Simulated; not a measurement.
# C₃H₅NS: geometry optimisation

Aim: relax C₃H₅NS at this level.

Computed with an electronic-structure code. Level: RKS PBE-D4/def2-SVP.

## (1) Starting geometry

SMILES `C1=NCCS1`, 10 atoms, charge 0, spin multiplicity 1.

Atoms are counted from 1 here; the program's logs count them from 0.

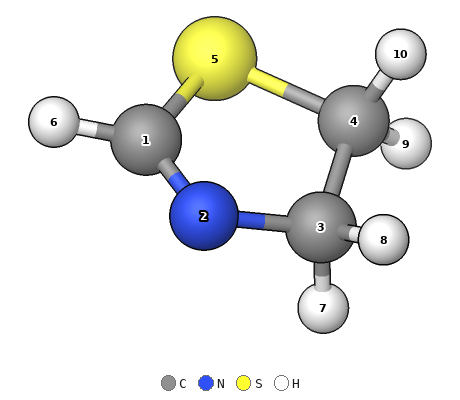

Start geometry, drawn with carbon grey, nitrogen blue, sulfur yellow, hydrogen white; atoms are numbered from 1 in the order of the file.

Coordinates:

```xyz
10
C3H5NS
C    -1.5150    0.3959   -0.2780
N    -1.1708   -0.6912    0.2976
C     0.2773   -0.8669    0.2862
C     0.9966    0.4759   -0.0079
S    -0.2535    1.5072   -0.8861
H    -2.5698    0.6845   -0.4357
H     0.5144   -1.6227   -0.4980
H     0.6190   -1.2968    1.2506
H     1.8926    0.3563   -0.6461
H     1.2922    1.0066    0.9203
```

## (2) Relaxation

Input file input.yaml:

```yaml
crystal:
  periodic: [false, false, false]
  atoms:
    - { symbol: C, position_ang: [-1.514985, 0.395886, -0.277952] }
    - { symbol: "N", position_ang: [-1.170807, -0.691213, 0.297601] }
    - { symbol: C, position_ang: [0.277335, -0.866949, 0.286218] }
    - { symbol: C, position_ang: [0.996594, 0.47586, -0.007935] }
    - { symbol: S, position_ang: [-0.253526, 1.507234, -0.886075] }
    - { symbol: H, position_ang: [-2.569843, 0.684529, -0.435738] }
    - { symbol: H, position_ang: [0.514401, -1.622722, -0.498043] }
    - { symbol: H, position_ang: [0.61902, -1.296815, 1.250633] }
    - { symbol: H, position_ang: [1.892584, 0.356285, -0.646122] }
    - { symbol: H, position_ang: [1.292227, 1.006605, 0.920313] }
basis:
  gaussian: { orbitals: def2-SVP }
hamiltonian:
  xc: pbe
  dispersion: d4
output:
  forces: true
relax:
  f_tol: 0.003
  max_steps: 120
```

Command:

```sh
> dft run input.yaml --threads 1 --pin off --max-ram 2560MiB --backend cpu --events-out ev --progress --plain --runs-dir out
```

Output:

```text
Warning: RAYON_NUM_THREADS=1 ignored (pool sized by the plan → 1); use --threads N
The last accepted step is kept in <dir> (removed where the run ends without a failure and the disk answers)
Engine: dft, x86_64-unknown-linux-gnu
Functional definition: PBE
  parameter kappa = 0.804
  parameter beta = 0.06672455060314922
  exchange = pbe_x(kappa = kappa, mu = beta*pi^2/3)
  correlation = pbe_c(beta = beta)
1141 factors; their error is unknown
mean field evaluation 1: about -15487.6958 eV, gradient 6.9e1 eV
mean field evaluation 2: about -15404.9443 eV, gradient 1.7e2 eV
mean field evaluation 4: about -15498.7711 eV, gradient 2.5e1 eV
mean field evaluation 8: about -15500.1015 eV, gradient 2.1e-1 eV
mean field evaluation 16: about -15500.0267 eV, gradient 3.2e-3 eV
mean field -15500.02672227 eV, -569.6154757481 hartree, gradient 4.4e-5 eV, S^2 0.000000; 0 other end points of the search recorded, 0 dependent functions left out
the calculation of the forces begins
reference -15500.02675200 eV, -569.6154768406 hartree; 23, 23 occupied and 76, 76 virtual orbitals, 1141 factors
relax step   1: F+E_penalty+E_count = -15500.26556993 eV  Δ(F+E_penalty+E_count) = +0.000e0 eV  max|allowed force component| = 2.072e-2 eV/Å  Δτ_max = 0.0000 Å  (30 SCF iters, accepted)
these checks for a lower state are left out or cut short: starts, cluster_reference, orbital_swaps, neighbouring_geometries, increment
1141 factors; their error is unknown
mean field -15500.02674997 eV, -569.6154767659 hartree, gradient 1.4e-5 eV, S^2 0.000000; 0 other end points of the search recorded, 0 dependent functions left out
the calculation of the forces begins
reference -15500.02677970 eV, -569.6154778584 hartree; 23, 23 occupied and 76, 76 virtual orbitals, 1141 factors
relax step   2: F+E_penalty+E_count = -15500.26559143 eV  Δ(F+E_penalty+E_count) = -2.151e-5 eV  max|allowed force component| = 1.328e-2 eV/Å  Δτ_max = 0.0016 Å  (34 SCF iters, accepted)
these checks for a lower state are left out or cut short: starts, cluster_reference, orbital_swaps, neighbouring_geometries, increment
1141 factors; their error is unknown
mean field evaluation 32: about -15500.0268 eV, gradient 2.7e-3 eV
mean field -15500.02677986 eV, -569.6154778644 hartree, gradient 1.4e-5 eV, S^2 0.000000; 0 other end points of the search recorded, 0 dependent functions left out
the calculation of the forces begins
reference -15500.02680959 eV, -569.6154789570 hartree; 23, 23 occupied and 76, 76 virtual orbitals, 1141 factors
relax step   3: F+E_penalty+E_count = -15500.26560983 eV  Δ(F+E_penalty+E_count) = -1.839e-5 eV  max|allowed force component| = 7.231e-3 eV/Å  Δτ_max = 0.0032 Å  (33 SCF iters, accepted)
these checks for a lower state are left out or cut short: starts, cluster_reference, orbital_swaps, neighbouring_geometries, increment
1141 factors; their error is unknown
mean field -15500.02680184 eV, -569.6154786722 hartree, gradient 1.4e-5 eV, S^2 0.000000; 0 other end points of the search recorded, 0 dependent functions left out
the calculation of the forces begins
reference -15500.02683158 eV, -569.6154797649 hartree; 23, 23 occupied and 76, 76 virtual orbitals, 1141 factors
relax step   4: F+E_penalty+E_count = -15500.26561922 eV  Δ(F+E_penalty+E_count) = -9.389e-6 eV  max|allowed force component| = 1.012e-2 eV/Å  Δτ_max = 0.0027 Å  (33 SCF iters, accepted)
these checks for a lower state are left out or cut short: starts, cluster_reference, orbital_swaps, neighbouring_geometries, increment
1141 factors; their error is unknown
mean field -15500.02681370 eV, -569.6154791080 hartree, gradient 1.4e-5 eV, S^2 0.000000; 0 other end points of the search recorded, 0 dependent functions left out
the calculation of the forces begins
reference -15500.02684344 eV, -569.6154802008 hartree; 23, 23 occupied and 76, 76 virtual orbitals, 1141 factors
relax step   5: F+E_penalty+E_count = -15500.26562569 eV  Δ(F+E_penalty+E_count) = -6.467e-6 eV  max|allowed force component| = 6.330e-3 eV/Å  Δτ_max = 0.0010 Å  (33 SCF iters, accepted)
these checks for a lower state are left out or cut short: starts, cluster_reference, orbital_swaps, neighbouring_geometries, increment
1141 factors; their error is unknown
mean field -15500.02682723 eV, -569.6154796052 hartree, gradient 1.4e-5 eV, S^2 0.000000; 0 other end points of the search recorded, 0 dependent functions left out
the calculation of the forces begins
reference -15500.02685697 eV, -569.6154806981 hartree; 23, 23 occupied and 76, 76 virtual orbitals, 1141 factors
relax step   6: F+E_penalty+E_count = -15500.26562817 eV  Δ(F+E_penalty+E_count) = -2.487e-6 eV  max|allowed force component| = 1.184e-2 eV/Å  Δτ_max = 0.0021 Å  (33 SCF iters, accepted)
these checks for a lower state are left out or cut short: starts, cluster_reference, orbital_swaps, neighbouring_geometries, increment
1141 factors; their error is unknown
mean field -15500.02683489 eV, -569.6154798866 hartree, gradient 1.4e-5 eV, S^2 0.000000; 0 other end points of the search recorded, 0 dependent functions left out
the calculation of the forces begins
reference -15500.02686463 eV, -569.6154809796 hartree; 23, 23 occupied and 76, 76 virtual orbitals, 1141 factors
relax step   7: F+E_penalty+E_count = -15500.26563115 eV  Δ(F+E_penalty+E_count) = -2.980e-6 eV  max|allowed force component| = 1.884e-3 eV/Å  Δτ_max = 0.0006 Å  (34 SCF iters, accepted)
1141 factors; their error is unknown
mean field evaluation 64: about -15500.1022 eV, gradient 1.7e-4 eV
mean field -15500.02683489 eV, -569.6154798866 hartree, gradient 1.4e-5 eV, S^2 0.000000; 1 other end points of the search recorded, 0 dependent functions left out
the calculation of the forces begins
reference -15500.02686463 eV, -569.6154809796 hartree; 23, 23 occupied and 76, 76 virtual orbitals, 1141 factors
Total energy: -15500.26566089 eV, -569.6242565804 hartree
Atom 0 at    -1.515716     0.395701    -0.279171 Å, force     0.000347     0.000239     0.000029 eV/Å
Atom 1 at    -1.171433    -0.693963     0.291618 Å, force    -0.001884     0.000089    -0.000049 eV/Å
Atom 2 at     0.276785    -0.867046     0.286869 Å, force     0.001808    -0.000415    -0.000279 eV/Å
Atom 3 at     0.996588     0.476669    -0.008766 Å, force    -0.000092    -0.000829     0.000572 eV/Å
Atom 4 at    -0.255232     1.512903    -0.876781 Å, force    -0.000116     0.000851    -0.000651 eV/Å
Atom 5 at    -2.570700     0.683509    -0.438712 Å, force     0.000220    -0.000616     0.000249 eV/Å
Atom 6 at     0.519368    -1.625454    -0.493011 Å, force    -0.000236     0.000305     0.000520 eV/Å
Atom 7 at     0.614793    -1.292742     1.254469 Å, force    -0.000255     0.000083    -0.000226 eV/Å
Atom 8 at     1.888141     0.355979    -0.652725 Å, force     0.000076     0.000220    -0.000342 eV/Å
Atom 9 at     1.300406     1.003145     0.919109 Å, force     0.000133     0.000072     0.000177 eV/Å
Dipole moment:     0.295561     0.023939     0.011410 e Å
```

Wall time 12 s (1 thread of Intel Xeon 6975P-C (Granite Rapids), shared host); peak memory 0.21 GiB.

Relaxation path:

```tsv
step	energy from step 1 (eV)	largest force component (eV/Å)
1	0.0000	0.0207
2	0.0000	0.0133
3	0.0000	0.0072
4	0.0000	0.0101
5	-0.0001	0.0063
6	-0.0001	0.0118
7	-0.0001	0.0019
```

Bonds that changed most:

```tsv
bond	before (Å)	after (Å)	change (Å)
C3–C4	1.551	1.553	+0.001
C4–S5	1.843	1.842	-0.001
C1–S5	1.788	1.787	-0.001
N2–C3	1.459	1.459	-0.000
C1–H6	1.105	1.105	+0.000
C4–H10	1.109	1.109	-0.000
C4–H9	1.107	1.106	-0.000
C3–H7	1.115	1.115	-0.000
```

## (3) Results

| quantity | value |
| --- | --- |
| energy gained | 0.0001 eV |
| root mean square move | 0.007 Å |
| dipole moment | 1.43 D |

In words: Bond lengths: C1–N2 1.277 Å, C1–S5 1.787 Å, C1–H6 1.105 Å, N2–C3 1.459 Å, C3–C4 1.553 Å, C3–H7 1.115 Å, C3–H8 1.110 Å, C4–S5 1.842 Å, C4–H9 1.106 Å, C4–H10 1.109 Å. Angles: N2–C1–S5 119.5°, N2–C1–H6 123.0°, S5–C1–H6 117.5°, C1–N2–C3 111.6°, N2–C3–C4 111.0°, N2–C3–H7 107.4°, N2–C3–H8 110.2°, C4–C3–H7 110.8°, C4–C3–H8 110.9°, H7–C3–H8 106.4°, C3–C4–S5 105.2°, C3–C4–H9 113.0°, C3–C4–H10 112.2°, S5–C4–H9 109.6°, S5–C4–H10 108.3°, H9–C4–H10 108.5°, C1–S5–C4 88.3°. No frequencies were computed here.
